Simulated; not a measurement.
# A look at 57SiO₂–36ZnO–7P₂O₅ (mol %) glass

A 57SiO₂–36ZnO–7P₂O₅ (mol %) glass at 3.05 g/cm³. 128 atoms were melted at 4000 K with the pair potential of Pedone and co-workers (2006) and cooled to 300 K at 25 K/ps. After that the atoms were relaxed with RPBE in the fixed cell. At this density RPBE finds a pressure of 2.2 GPa: the cell would rather grow. The frame is the periodic cell; solids at its faces reach over the edge.

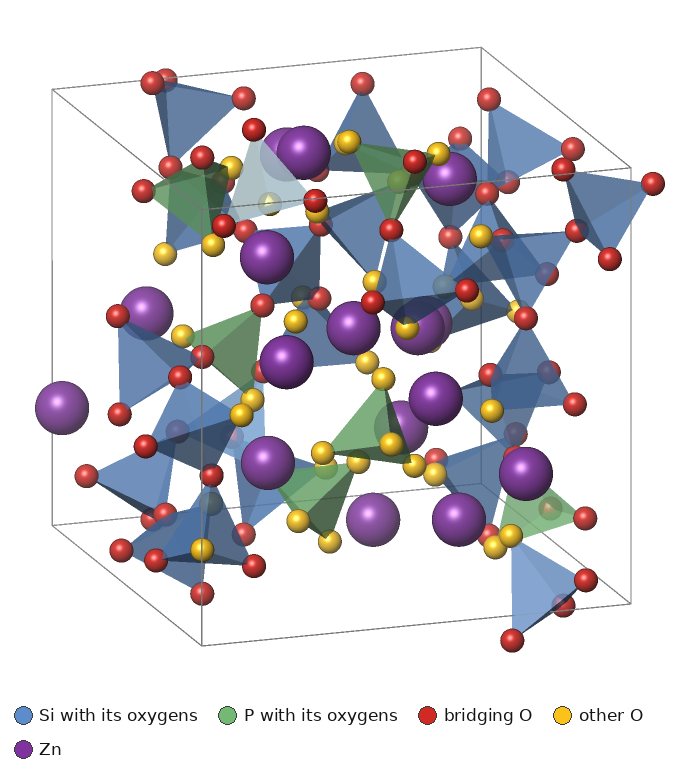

Each solid has a Si or P atom inside and that atom's oxygens at its corners. 44 of the 81 oxygens (red) bridge: they belong to two or more such atoms. The other 37 (yellow) don't. Neighbouring polyhedra share one corner each, never an edge. From a yellow oxygen the nearest Zn is 1.9 Å away on average, from a red one 3.4 Å: Zn sits where the network is cut.

Unless a measurement is named, the values are calculated.

Measured cost: 6.3 min on 4 threads of Intel Xeon Platinum 8488C (Sapphire Rapids), shared host (relaxation of atoms, RPBE, Zn16Si25P6O81, 128 atoms, k-mesh 1×1×1, cutoff 420 eV).
